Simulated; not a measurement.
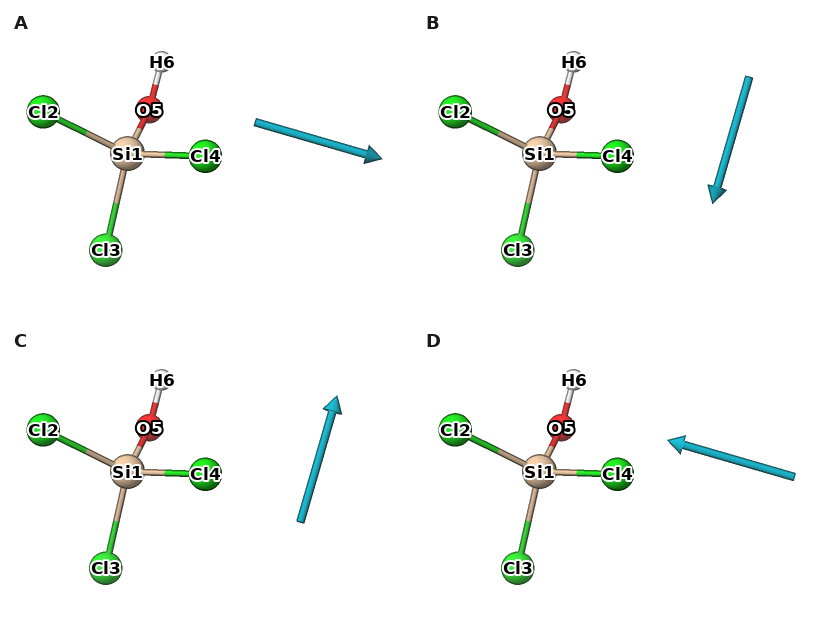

The same molecule four times, each with an arrow. The computed structure is the end point of a PBE0-D4/def2-TZVP optimisation. Method: RKS PBE0-D4/def2-TZVP.

Which arrow points along the dipole moment, from the negative to the positive end?

Answer. C. The dipole moment is 1.66 D; it points from the side of Cl3 to the side of H6 (the outermost atoms at the two ends).

Run time: the PBE0-D4/def2-TZVP relaxation behind this (6 atoms in its input) took 6 s on 8 threads of AMD EPYC 7B13. The host was shared with other jobs. The program was a development build.
